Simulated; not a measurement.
**Geometry relaxation, with input and output: KBr (charge +1)**

KBr, charge +1, multiplicity 2, computed with wB97M-V/def2-TZVPD, UKS.

The geometry was optimised with wB97M-V/def2-TZVPD. Figures and captions count atoms from 1; the log counts them from 0 in places.

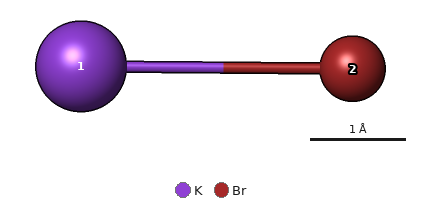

The input geometry (ball-and-stick view, seen at a tilt; atoms are numbered from 1 in the order of the input). Sticks mark near contacts. Bond lengths as drawn: Br–K 2.86 Å.

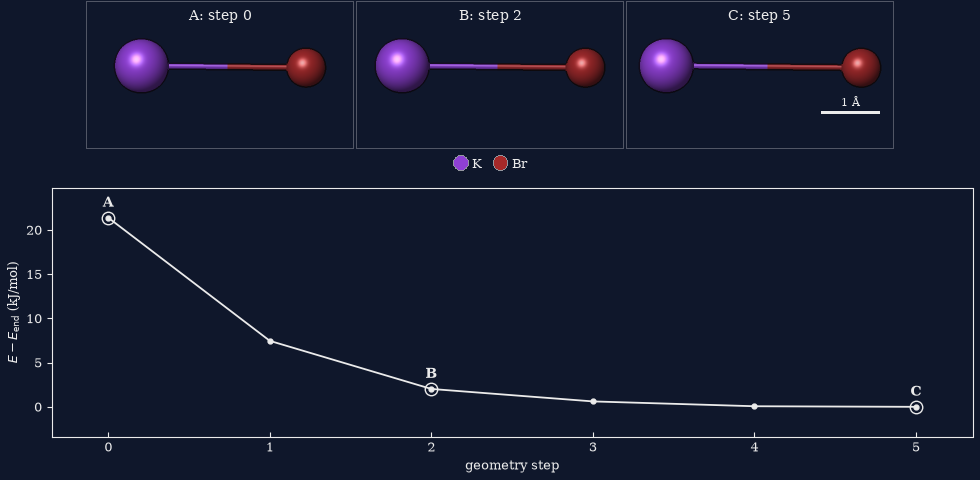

Frames of the relaxation (ball-and-stick view, seen at a tilt) above the curves, on which the letters mark them (the first geometry is step 0 here and step 1 in the log).

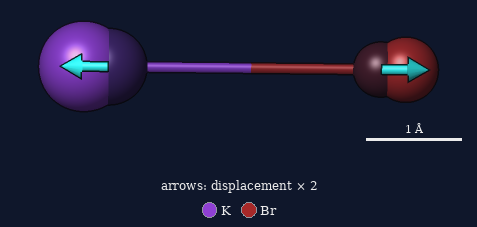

Start (faint) and end (solid) with the displacements as teal arrows, magnified 2 times (ball-and-stick view, seen at a tilt). The two geometries are laid on each other by the best rigid fit. The largest moves after the best rigid fit, 0.26 Å, are those of K1 and Br2. Largest moves by element: K 0.26 Å, Br 0.26 Å. Among the contacts that change: K1–Br2 2.865 → 3.391 Å. The energy falls by 21.4 kJ/mol in 5 geometry steps. Largest force component: 1 eV/Å at the start, 0.0031 eV/Å at the end. (Atoms are counted from 1 in the order of the input.)

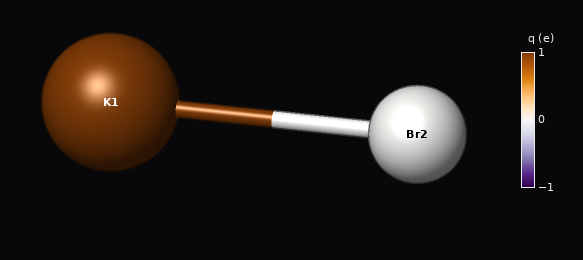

Mulliken charges, as the colour of each atom (ball-and-stick view, seen at a tilt; atoms are numbered from 1 in the order of the input). By element: K +0.98 and Br +0.02 e.

The input and output of the run follow.

Input
```yaml
crystal:
  periodic: [false, false, false]
  atoms:
    - symbol: K
      position_ang: [1.234158, -0.462237, 0.617010]
    - symbol: Br
      position_ang: [-1.204658, 0.402037, -0.612910]
basis:
  gaussian: {orbitals: def2-TZVPD}
total_charge: 1
magnetization: {spin_polarized: true, initial_magnetization: 1}
hamiltonian: {xc: {name: wB97M-V}}
relax: {}
```

Launch command:
```bash
dft run molecule.yaml --threads 1 --pin off --max-ram 3480MiB --events-out events.jsonl --progress --plain --runs-dir runs
```

What the program printed
```
The last accepted step is kept in runs//last_step.txt (removed where the run ends without a failure and the disk answers)
Functional definition: wB97M-V
  name "wB97M-V"
  parameter omega = 0.3/bohr
  parameter cx = 0.15
  parameter cx01 = 1.007
  parameter cx10 = 0.259
  parameter css00 = 0.443
  parameter css04 = -1.437
  parameter css10 = -4.535
  parameter css20 = -3.390
  parameter css43 = 4.278
  parameter cos00 = 1.000
  parameter cos10 = 1.358
  parameter cos20 = 2.924
  parameter cos21 = -8.812
  parameter cos60 = -1.390
  parameter cos61 = 9.142
  parameter b = 6.0
  parameter c = 0.01
  gx(w, u) = 1 - cx + cx01*u + cx10*w
  gss(w, u) = css00 + css04*u^4 + css10*w + css20*w^2 + css43*w^4*u^3
  gos(w, u) = cos00 + cos10*w + (cos20 + cos21*u)*w^2 + (cos60 + cos61*u)*w^6
  exchange = spin_sum(e_x_unif_sr(omega)*gx(b97_w, b97_u_x)) + cx*exact_x_sr(omega) + exact_x_lr(omega)
  correlation = spin_sum(e_c_pw_mod_same_spin*gss(b97_w, b97_u_same))
      + integral(e_c_pw_mod_opposite_spin*gos(b97_w_opposite, b97_u_opposite)) + vv10(b, c)
755 factors; integrals over basis functions are off by at most 3.6e-4 eV
228 factors; integrals over basis functions are off by at most 3.6e-5 eV
mean field evaluation 1: about -86359.3552 eV, gradient 1.7e1 eV
mean field evaluation 2: about -86360.3437 eV, gradient 1.3e1 eV
mean field evaluation 4: about -86360.5960 eV, gradient 1.7e-1 eV
mean field evaluation 8: about -86360.5982 eV, gradient 1.8e-3 eV
mean field evaluation 16: about -86360.5982 eV, gradient 7.2e-6 eV
mean field -86360.59824259 eV, -3173.6934480992 hartree, gradient 7.1e-6 eV, S^2 0.752192; 1 other end points of the search recorded, 0 dependent functions left out
the calculation of the forces begins
reference -86360.59830048 eV, -3173.6934502265 hartree; 27, 26 occupied and 66, 67 virtual orbitals, 755 factors
relax step   1: F+E_penalty+E_count = -86360.59824259 eV  Δ(F+E_penalty+E_count) = +0.000e0 eV  max|allowed force component| = 1.006e0 eV/Å  Δτ_max = 0.0000 Å  (55 SCF iters, accepted)
these checks for a lower state are left out or cut short: starts, cluster_reference, orbital_swaps, neighbouring_geometries, increment
755 factors; integrals over basis functions are off by at most 3.3e-4 eV
228 factors; integrals over basis functions are off by at most 4.0e-5 eV
mean field evaluation 32: about -86360.7425 eV, gradient 9.5e-6 eV
mean field -86360.74252016 eV, -3173.6987502023 hartree, gradient 9.5e-6 eV, S^2 0.752215; 0 other end points of the search recorded, 0 dependent functions left out
the calculation of the forces begins
reference -86360.74257845 eV, -3173.6987523443 hartree; 27, 26 occupied and 66, 67 virtual orbitals, 755 factors
relax step   2: F+E_penalty+E_count = -86360.74252016 eV  Δ(F+E_penalty+E_count) = -1.443e-1 eV  max|allowed force component| = 4.669e-1 eV/Å  Δτ_max = 0.0864 Å  (43 SCF iters, accepted)
these checks for a lower state are left out or cut short: starts, cluster_reference, orbital_swaps, neighbouring_geometries, increment
755 factors; integrals over basis functions are off by at most 3.2e-4 eV
228 factors; integrals over basis functions are off by at most 4.2e-5 eV
mean field -86360.79888024 eV, -3173.7008213969 hartree, gradient 9.8e-6 eV, S^2 0.752233; 0 other end points of the search recorded, 0 dependent functions left out
the calculation of the forces begins
reference -86360.79893860 eV, -3173.7008235417 hartree; 27, 26 occupied and 66, 67 virtual orbitals, 755 factors
relax step   3: F+E_penalty+E_count = -86360.79888024 eV  Δ(F+E_penalty+E_count) = -5.636e-2 eV  max|allowed force component| = 1.973e-1 eV/Å  Δτ_max = 0.0749 Å  (44 SCF iters, accepted)
these checks for a lower state are left out or cut short: starts, cluster_reference, orbital_swaps, neighbouring_geometries, increment
755 factors; integrals over basis functions are off by at most 4.2e-4 eV
228 factors; integrals over basis functions are off by at most 4.3e-5 eV
mean field -86360.81349173 eV, -3173.7013583592 hartree, gradient 6.6e-6 eV, S^2 0.752260; 0 other end points of the search recorded, 0 dependent functions left out
the calculation of the forces begins
reference -86360.81354994 eV, -3173.7013604985 hartree; 27, 26 occupied and 66, 67 virtual orbitals, 755 factors
relax step   4: F+E_penalty+E_count = -86360.81349173 eV  Δ(F+E_penalty+E_count) = -1.461e-2 eV  max|allowed force component| = 6.635e-2 eV/Å  Δτ_max = 0.1778 Å  (43 SCF iters, accepted)
these checks for a lower state are left out or cut short: starts, cluster_reference, orbital_swaps, neighbouring_geometries, increment
755 factors; integrals over basis functions are off by at most 3.2e-4 eV
228 factors; integrals over basis functions are off by at most 4.3e-5 eV
mean field -86360.81914716 eV, -3173.7015661925 hartree, gradient 1.1e-5 eV, S^2 0.752248; 0 other end points of the search recorded, 0 dependent functions left out
the calculation of the forces begins
reference -86360.81920545 eV, -3173.7015683347 hartree; 27, 26 occupied and 66, 67 virtual orbitals, 755 factors
relax step   5: F+E_penalty+E_count = -86360.81914716 eV  Δ(F+E_penalty+E_count) = -5.655e-3 eV  max|allowed force component| = 2.857e-2 eV/Å  Δτ_max = 0.0949 Å  (43 SCF iters, accepted)
these checks for a lower state are left out or cut short: starts, cluster_reference, orbital_swaps, neighbouring_geometries, increment
755 factors; integrals over basis functions are off by at most 3.4e-4 eV
228 factors; integrals over basis functions are off by at most 4.3e-5 eV
mean field -86360.81983593 eV, -3173.7015915042 hartree, gradient 1.6e-5 eV, S^2 0.752251; 0 other end points of the search recorded, 0 dependent functions left out
the calculation of the forces begins
reference -86360.81989420 eV, -3173.7015936457 hartree; 27, 26 occupied and 66, 67 virtual orbitals, 755 factors
relax step   6: F+E_penalty+E_count = -86360.81983593 eV  Δ(F+E_penalty+E_count) = -6.888e-4 eV  max|allowed force component| = 3.055e-3 eV/Å  Δτ_max = 0.0189 Å  (41 SCF iters, accepted)
755 factors; integrals over basis functions are off by at most 3.4e-4 eV
228 factors; integrals over basis functions are off by at most 4.3e-5 eV
mean field evaluation 64: about -86360.8190 eV, gradient 3.5e-2 eV
mean field -86360.81983593 eV, -3173.7015915042 hartree, gradient 1.6e-5 eV, S^2 0.752251; 2 other end points of the search recorded, 0 dependent functions left out
the calculation of the forces begins
reference -86360.81989420 eV, -3173.7015936457 hartree; 27, 26 occupied and 66, 67 virtual orbitals, 755 factors
Total energy: -86360.81989420 eV, -3173.7015936457 hartree
Atom 0 at     1.458093    -0.541596     0.729943 Å, force     0.003055    -0.001083     0.001541 eV/Å
Atom 1 at    -1.428593     0.481396    -0.725843 Å, force    -0.003055     0.001083    -0.001541 eV/Å
Dipole moment:     1.624176    -0.575580     0.819089 e Å
```

Trajectory as extended XYZ (Å, eV, eV/Å), 6 frames, from step=1 to step=6
```
2
Properties=species:S:1:pos:R:3:forces:R:3 step=1 energy=-86360.59824
K     1.2342   -0.4622    0.6170    1.0055  -0.3563   0.5071
Br   -1.2047    0.4020   -0.6129   -1.0055   0.3563  -0.5071
2
Properties=species:S:1:pos:R:3:forces:R:3 step=2 energy=-86360.74252
K     1.3077   -0.4883    0.6541    0.4669  -0.1655   0.2354
Br   -1.2782    0.4281   -0.6500   -0.4669   0.1655  -0.2354
2
Properties=species:S:1:pos:R:3:forces:R:3 step=3 energy=-86360.79888
K     1.3715   -0.5109    0.6863    0.1973  -0.0699   0.0995
Br   -1.3420    0.4507   -0.6822   -0.1973   0.0699  -0.0995
2
Properties=species:S:1:pos:R:3:forces:R:3 step=4 energy=-86360.81349
K     1.5228   -0.5645    0.7626   -0.0663   0.0235  -0.0335
Br   -1.4933    0.5043   -0.7585    0.0663  -0.0235   0.0335
2
Properties=species:S:1:pos:R:3:forces:R:3 step=5 energy=-86360.81915
K     1.4420   -0.5359    0.7218    0.0286  -0.0101   0.0144
Br   -1.4125    0.4757   -0.7177   -0.0286   0.0101  -0.0144
2
Properties=species:S:1:pos:R:3:forces:R:3 step=6 energy=-86360.81984
K     1.4581   -0.5416    0.7299    0.0031  -0.0011   0.0015
Br   -1.4286    0.4814   -0.7258   -0.0031   0.0011  -0.0015
```

Results in brief

```tsv
quantity	value
outcome	converged
total energy	−3173.701594 hartree
basis functions	93
largest force	0.004 eV/Å
⟨S²⟩	0.752
SCF solution under orbital rotations	stable
hardware	1 thread of Arm Neoverse V1, 24 GiB of memory available, shared host
wall time	3.5 min
peak memory	0.46 GiB
```
